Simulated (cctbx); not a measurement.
# What bonding does to the structure factors of CdS

CdS, hexagonal, space group P6₃mc (No. 186); a = 4.193 Å and c = 6.806 Å. Static structure factors of the conventional cell, from a PBE density from GPAW (a 450 eV cutoff and 5 × 5 × 3 k-points), are set against those of free spherical atoms at the same places. The cell and the atoms were relaxed with PBE first. The right panel gives the relative changes of the structure factors for X-rays and for electrons, without the weakest reflections.

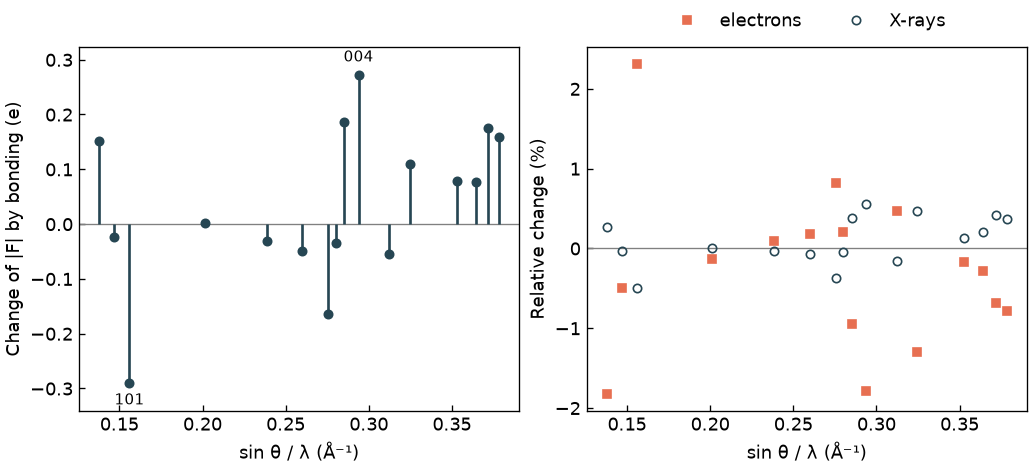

Among the reflections shown the largest change is on 101: |F| goes from 58.58 to 58.29 e, a change of −0.5 %. Electrons feel the nuclei and the electrons together, and at low angles the two nearly cancel, so the same change of density weighs more: for electrons the structure factor of 101 changes by 2.3 %, for X-rays by −0.5 %.

| reflection | d (Å) | free atoms (e) | crystal (e) | change (e) |
| --- | --- | --- | --- | --- |
| 100 | 3.631 | 55.65 | 55.80 | 0.152 |
| 002 | 3.403 | 88.50 | 88.47 | −0.024 |
| 101 | 3.204 | 58.58 | 58.29 | −0.290 |
| 102 | 2.483 | 40.59 | 40.59 | 0.002 |
| 110 | 2.096 | 93.60 | 93.57 | −0.030 |
| 103 | 1.924 | 73.87 | 73.82 | −0.049 |
| 200 | 1.816 | 43.98 | 43.82 | −0.165 |
| 112 | 1.785 | 71.44 | 71.41 | −0.034 |

Unless a measurement is named, the values are calculated.

Wall times in the study that this comes from, which may hold more runs than are used here (CdS), on shared hosts:

| program | run | level | atoms | k-mesh | cutoff | hardware | wall time |
| --- | --- | --- | --- | --- | --- | --- | --- |
| GPAW | SCF and density | PBE | 4 | 5×5×3 | 450 eV | 4 MPI ranks of Arm Neoverse V1 | 7.1 s |
| cctbx | structure factors | – | – | – | – | 1 thread of Arm Neoverse V1 | 0.25 s |

Each time is that of one step. Some steps read the files of earlier runs, which need not all be listed here.
